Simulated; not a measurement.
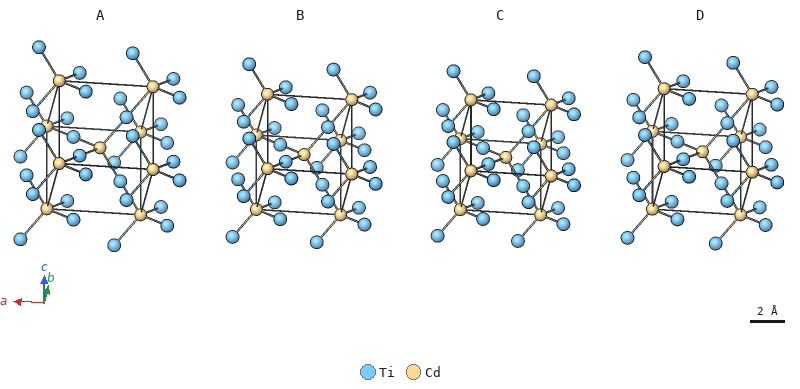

4 geometries from one relaxation of solid Ti2Cd (built on the cuprite_224 type) (coarse preliminary run), in shuffled order. A ball-and-stick model of the cell of the calculation, seen from a free direction.

Case: cuprite type (Pn-3m, No. 224).

Level of theory: DFT PBE, scalar-relativistic, plane waves, PAW. Settings: plane-wave cutoff 420 eV; k-point mesh 4 × 4 × 4; occupations gaussian; smearing width 0.1 eV; no spin polarisation; cell and atoms relaxed; force threshold 0.04 eV/Å; at most 70 steps.

### Put them in the order of the run, from the start to the converged end.

C, B, D, A. They are steps 0, 1, 2, 8, at +1289 meV per atom, +549 meV per atom, +169 meV per atom relative to the last. The atoms keep their places relative to the cell (all moves are under 0.005 Å). Cell: a = b = c 4.894 → 5.709 Å (+16.7 %). Volume +58.8 %. Some distances before and after: Cd–Ti 2.119 → 2.472 Å. The space group stays Pn-3m (No. 224). The energy falls by 1289 meV per atom in 6 accepted moves (8 points after the start). All forces vanish by symmetry, so only the cell relaxes. Pressure: 54.38 GPa at the start and 0.08 GPa at the end. The SCF was repeated twice at an unchanged geometry on a basis and grid sized afresh for the cell, which shifted the energy by 41.7 meV per atom at most. The run took 55 s on 1 thread of Arm Neoverse V1, on a shared host, peak memory 0.44 GiB.
